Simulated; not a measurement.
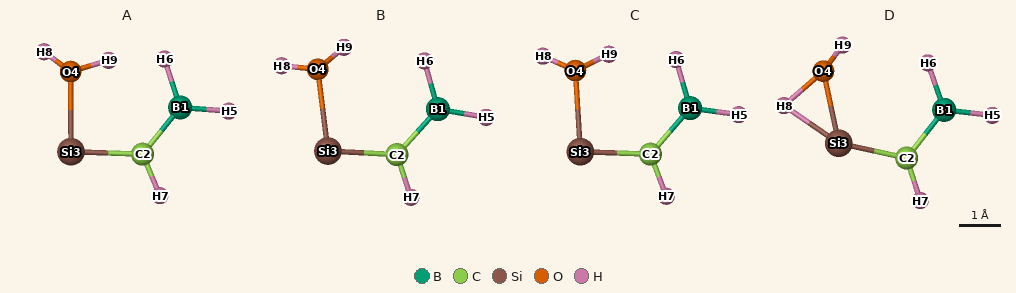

4 geometries from a converged minimum-energy path of CH₅BOSi, shuffled. Style: ball-and-stick. Shown at a tilt.

All numbers below come from an electronic-structure code, RKS PBE0/def2-SVP. Settings: 7 movable images; climbing image; force threshold 0.03 eV/Å; iteration limit 60; starting path through a guess of the saddle point.

**Which of them lies highest in energy?**

D. In order along the path, whose images run from 0 to 8: D (image 4, +3.01 eV), B (image 6, +1.57 eV), C (image 7, +1.42 eV), A (image 8, +1.35 eV). A hydrogen atom shifts from one atom to another. Breaking: Si3–H8 (1.48 → 1.64 at the top → 2.57 Å). Forming: O4–H8 (2.49 → 1.30 at the top → 0.97 Å).

The run took 3.1 min on 2 threads of Intel(R) Xeon(R) Platinum 8488C (Sapphire Rapids), with other jobs on the host, peak memory 0.17 GiB.
